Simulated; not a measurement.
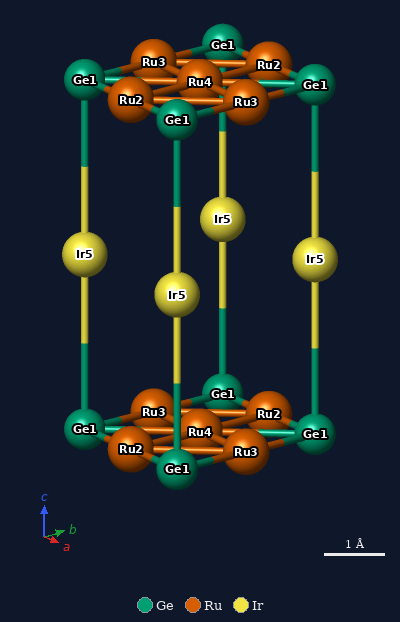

*The structure as given in the input (ball-and-stick view of the cell of the calculation, seen slightly off an axis; atoms are numbered from 1 in the order of the input). An atom can appear more than once, as a periodic image.*

Near neighbours in the periodic cell (some may lie outside the picture): Ge has 2 Ir at 3.00 Å and 6 Ru at 1.95 Å; Ru has 2 Ge at 1.95 Å and 4 Ru at 1.95 Å; Ir has 2 Ge at 3.00 Å.

## GeIrRu3: single-point calculation

GeIrRu3 (P6/mmm, 5 atoms in the cell), computed with DFT PBE, scalar-relativistic, plane waves, PAW, no spin polarisation.

The structure was made by a generator, so it may or may not be a known phase. Figures and captions count atoms from 1; the log counts them from 0 in places.

### Output
```
Engine: dft, x86_64-unknown-linux-gnu
Pseudopotentials: kind: paw
Pseudopotential: Ge, paw, valence charge 14, recommended cutoff 420 eV (normal), Ge.paw
Pseudopotential: Ru, paw, valence charge 16, recommended cutoff 420 eV (normal), Ru.paw
Pseudopotential: Ir, paw, valence charge 17, recommended cutoff 420 eV (normal), Ir.paw
Functional definition: PBE
  parameter kappa = 0.804
  parameter beta = 0.06672455060314922
  exchange = pbe_x(kappa = kappa, mu = beta*pi^2/3)
  correlation = pbe_c(beta = beta)
Crystal: 5 atoms, lattice volume = 79.464 Å³
Basis set: ecut = 420 eV, 1533 PW (Γ), exchange–correlation on 54×54×90 points (8 copies of the dense FFT grid, shifted against one another)
Bands: 48, of which v1, the nominal top of the filled ones, is band 40 counted from 1 (39 counted from 0)
Symmetry: 24 space group operations
Space group: P6/mmm (ITA 191), of the structure as read, at distance tolerance 4.3e-5 Å
k-points: 21 of 144
Non-local potential: Ge, projectors of the file, l = 0: 2, l = 1: 2, l = 2: 3, l = 3: 1
Non-local potential: Ru, projectors of the file, l = 0: 3, l = 1: 2, l = 2: 2, l = 3: 1
Non-local potential: Ir, projectors of the file, l = 0: 3, l = 1: 2, l = 2: 2, l = 3: 1
PAW form: soft (Blöchl's): semilocal exchange-correlation on the pseudo side does not see the compensation charge
PAW one-centre angular grid: Ge, 590 points (default); XC on 64 Gauss nodes
PAW one-centre angular grid: Ru, 590 points (default); XC on 64 Gauss nodes
PAW one-centre angular grid: Ir, 590 points (default); XC on 64 Gauss nodes
Initial density: superposition of atomic densities (neutral atoms: chi_scale 0, normalization atom), corrected by the library's trained network
Initial wavefunctions: pseudopotential atomic-orbital guess
Functional: x = pbe(κ = 0.804, μ = 0.2195149727645171), c = pbe(β = 0.06672455060314922)
SCF iter   1: F=—  HF=-33824.260527 eV  |F-HF|=—  |Δ(HF+E_count)|=         —  Δρ=1.70e-1  dr2=8.45e1  ethr=1.77e-3  ⟨swp⟩=6.6  Hψ=4427  notcnv=0
preconditioner: auto → LDOS  [metal: Δε(μ)=0.031 eV  Ē_g=13.098 eV  σ=0.100 eV  W_gap=0.18  n_scr=22 (ndim 8)  ℏωp=28.6 eV  f_vac=0.022  D(μ)=9.85/eV (n_scr^D=134)  β→1.0]
SCF iter   2: F=—  HF=-33821.567058 eV  |F-HF|=—  |Δ(HF+E_count)|=    2.69e0  Δρ=7.64e-2  dr2=3.82e0  ethr=1.77e-3  ⟨swp⟩=3.0  Hψ=2215  notcnv=0  defer=44
SCF iter   3: F=—  HF=-33821.234203 eV  |F-HF|=—  |Δ(HF+E_count)|=   3.33e-1  Δρ=5.08e-2  dr2=6.36e0  ethr=1.77e-3  ⟨swp⟩=2.5  Hψ=2135  notcnv=0  defer=49
SCF iter   4: F=—  HF=-33821.062349 eV  |F-HF|=—  |Δ(HF+E_count)|=   1.72e-1  Δρ=1.35e-2  dr2=6.10e-2  ethr=1.77e-3  ⟨swp⟩=2.0  Hψ=1125  notcnv=0  defer=49
SCF iter   5: F=—  HF=-33821.060840 eV  |F-HF|=—  |Δ(HF+E_count)|=   1.51e-3  Δρ=2.67e-3  dr2=4.45e-3  ethr=7.73e-5  ⟨swp⟩=2.9  Hψ=1998  notcnv=0  defer=49
SCF iter   6: F=—  HF=-33821.060220 eV  |F-HF|=—  |Δ(HF+E_count)|=   6.19e-4  Δρ=1.75e-3  dr2=3.41e-3  ethr=5.63e-6  ⟨swp⟩=2.0  Hψ=1440  notcnv=0  defer=49
SCF iter   7: F=—  HF=-33821.060003 eV  |F-HF|=—  |Δ(HF+E_count)|=   2.17e-4  Δρ=4.77e-4  dr2=3.62e-4  ethr=4.32e-6  ⟨swp⟩=1.0  Hψ=959  notcnv=0  defer=49
SCF iter   8: F=—  HF=-33821.060002 eV  |F-HF|=—  |Δ(HF+E_count)|=   1.81e-6  Δρ=1.03e-4  dr2=4.34e-6  ethr=4.58e-7  ⟨swp⟩=1.1  Hψ=962  notcnv=0  defer=49
SCF iter   9: F=—  HF=-33821.059994 eV  |F-HF|=—  |Δ(HF+E_count)|=   7.09e-6  Δρ=3.41e-5  dr2=6.69e-7  ethr=5.49e-9  ⟨swp⟩=2.0  Hψ=1628  notcnv=0  defer=49
SCF iter  10: F=—  HF=-33821.059995 eV  |F-HF|=—  |Δ(HF+E_count)|=   3.22e-7  Δρ=8.48e-6  dr2=1.87e-7  ethr=8.46e-10  ⟨swp⟩=2.5  Hψ=1521  notcnv=0  defer=49
SCF iter  11: F=-33821.059995 eV  HF=-33821.059995 eV  |F-HF|=3.55e-8  |Δ(HF+E_count)|=   1.03e-8  Δρ=3.94e-6  dr2=3.92e-8  ethr=1.27e-10  ⟨swp⟩=11.7  Hψ=3742  notcnv=0
SCF 1 converged in 11 iterations: F = -33821.059995 eV  dr2 = 3.92e-8
  greatest PAW one-centre occupation: 1.020 electrons in one spin orbital (limit 2), on the Ru atom at site 3 (counted from 0), in its partial waves of l = 1
```

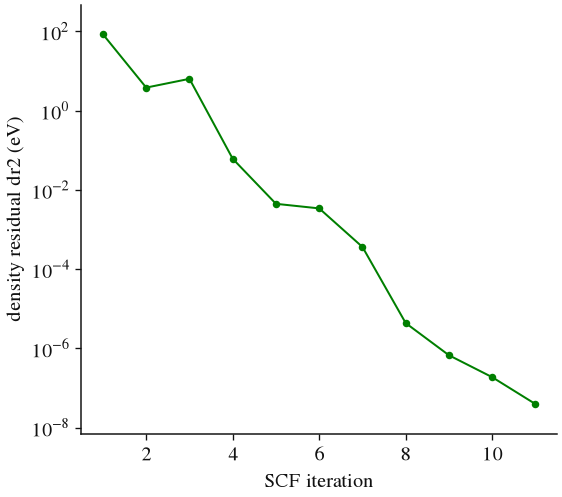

*Convergence of the self-consistent field: density residual dr2 against the SCF iteration.*

The residual falls almost steadily, with no more than small rises.

```
SCF converged after 11 iterations
Free energy (F): -33821.059995 eV
Harris-Foulkes:  -33821.059995 eV  (|F-HF|=3.55e-8)
Internal energy: -33821.021784 eV  (E = F + TS)
E sigma→0 (E₀):  -33821.040890 eV
Entropy (-TS):   -0.038210 eV (-7.642 meV/atom)
Fermi energy:    18.612429 eV
--- Per-component energies (eV) ---
  E_band       = -731.536120
  E_kinetic    = 2415.030289
  E_local      = -14795.020607  (includes V_loc(G=0)·N_el)
  E_nonlocal   = 1589.280196
  E_hartree    = 6211.508193
  E_xc         = -942.874725
  E_vxc        = -1118.953776  (∫ρ·V_xc dr)
  E_paw        = -21652.111502  (= ΣΔE_a)
  E_vpaw       = -1244.905334  (= ΣTr[D̂ρ^β])
  E_aug_tail   = -0.000058  (compensation charges beyond the density's cutoff)
  E_ewald      = -6646.833571
  E_smearing   = -0.038210  (= −TS)
  E_closure    = -0.000000  (closes the sum)
  Σ components = -33821.059995   (vs F -33821.059995, Δ=0.00e0)
--- Forces (eV/Å), atoms counted from 1 ---
  atom   1  Ge    -0.00000000    -0.00000000     0.00000000
  atom   2  Ru    -0.00000000    -0.00000000     0.00000000
  atom   3  Ru    -0.00000000     0.00000000     0.00000000
  atom   4  Ru    -0.00000000     0.00000000     0.00000000
  atom   5  Ir    -0.00000000     0.00000000     0.00000000
  max |Σ_I F_I| component: 1.98e-28 eV/Å
--- Stress (GPa, compression-positive) ---
      368.649142      -0.000000       0.000000
       -0.000000     368.649142       0.000000
        0.000000       0.000000     -22.020849
  P = ⅓ Tr σ = 238.4258 GPa (2384.258 kbar)
--- Band table (eV; the first three rows and the last of 21) ---
  k-point 0: bands = ["-72.0782", "-58.0834", "-55.5416", "-55.5416", "-32.9657", "-29.7615", "-29.7615", "-29.1084", "-28.9376", "-28.9376", "-26.7743", "-25.0718", "-25.0718", "-24.4102", "-23.4022", "-23.4022", "-9.2769", "-9.2769", "-8.6661", "-8.5537", "-8.5537", "1.4296", "7.3247", "7.4960", "7.7903", "7.7903", "10.9959", "10.9959", "11.6312", "14.3024", "16.7229", "17.4839", "17.4839", "18.0423", "18.0423", "18.0741", "18.0741", "18.9427", "19.3435", "19.3435", "19.5555", "19.5555", "19.6676", "21.1627", "21.1627", "23.0422", "26.3074", "28.0908"]
  k-point 1: bands = ["-72.0782", "-58.0834", "-55.5416", "-55.5416", "-32.9657", "-29.7616", "-29.7616", "-29.1084", "-28.9377", "-28.9377", "-26.7745", "-25.0718", "-25.0718", "-24.4104", "-23.4023", "-23.4023", "-9.2770", "-9.2770", "-8.6659", "-8.5537", "-8.5537", "1.4377", "7.3310", "7.4955", "7.7902", "7.7902", "11.0082", "11.0082", "11.8409", "13.6471", "16.5708", "17.5919", "17.5919", "17.8094", "17.8094", "17.9955", "17.9955", "19.2336", "19.2336", "19.6676", "19.8812", "19.8812", "19.9227", "21.1555", "21.1555", "23.6691", "26.5236", "27.7630"]
  k-point 2: bands = ["-72.0782", "-58.0834", "-55.5416", "-55.5416", "-32.9657", "-29.7616", "-29.7616", "-29.1083", "-28.9377", "-28.9377", "-26.7746", "-25.0718", "-25.0718", "-24.4104", "-23.4023", "-23.4023", "-9.2770", "-9.2770", "-8.6656", "-8.5537", "-8.5537", "1.4460", "7.3375", "7.4950", "7.7902", "7.7902", "11.0206", "11.0206", "12.2632", "12.8805", "16.4283", "17.6073", "17.6073", "17.8100", "17.8100", "17.8436", "17.8436", "19.1198", "19.1198", "19.6675", "20.1485", "20.1485", "20.9493", "21.1455", "21.1455", "25.3136", "25.3613", "26.7983"]
  k-point 20: bands = ["-72.0781", "-56.9193", "-56.9193", "-55.5637", "-29.7057", "-29.7057", "-29.1083", "-28.9421", "-28.9421", "-28.7955", "-26.2276", "-26.2276", "-25.9759", "-25.9759", "-25.0897", "-24.9753", "-8.8239", "-8.8239", "-8.4679", "-8.4679", "-8.3107", "7.6036", "8.4078", "8.4078", "9.2790", "9.8842", "11.2103", "11.2103", "12.1989", "12.1989", "14.9313", "14.9313", "15.2227", "15.2227", "16.9452", "17.4104", "17.8539", "17.8539", "18.3064", "18.3064", "18.7470", "19.4166", "20.7184", "20.7184", "21.3719", "21.7037", "21.7037", "25.6653"]
```

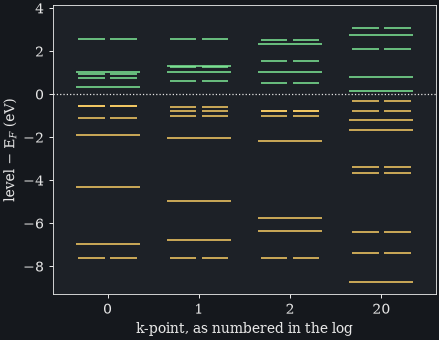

*Kohn–Sham levels near the Fermi level (dotted) at the few k-points that the log prints; levels within 0.02 eV of each other stand side by side.*

The system is metallic on the full mesh.

This output came from the following input.

### Input
```yaml
crystal:
  lattice:
    - [3.90928029, 0.0, 0.0]
    - [-1.95464014, 3.38553604, 0.0]
    - [0.0, 0.0, 6.00408815]
  atoms:
    - { symbol: Ge, position: [0.0, 0.0, 0.0] }
    - { symbol: Ru, position: [0.5, 0.0, 0.0] }
    - { symbol: Ru, position: [0.0, 0.5, 0.0] }
    - { symbol: Ru, position: [0.5, 0.5, 0.0] }
    - { symbol: Ir, position: [0.0, 0.0, 0.5] }
basis:
  ecutwfc: 420
kpoints:
  mp_grid: { grid: [6, 6, 4] }
hamiltonian:
  xc: pbe
scf:
  occupations: { method: gaussian, width: 0.1 }
  lower_state_search: "off"
output:
  forces: true
  stress: true
  eigenvalues: true
```

Launch command:
```bash
dft run input.yaml --threads 1 --pin off --max-ram 2560MiB --backend cpu --events-out ev --progress --plain --runs-dir out
```

### Results in brief

```tsv
quantity	value
outcome	converged
space group (tolerance 0.01 Å)	P6/mmm (191)
electrons treated	79
free energy	−33821.0600 eV
Fermi energy	18.612 eV
gap on the k-point mesh	none (metallic)
pressure	238.43 GPa
largest force (length of the vector)	under 0.001 eV/Å
hardware	1 thread of AMD EPYC (Zen 5), 32 GiB of memory available, shared host
wall time	2 s
peak memory	0.46 GiB
```

### Notes

Spin–orbit coupling is left out, which matters for Ir.
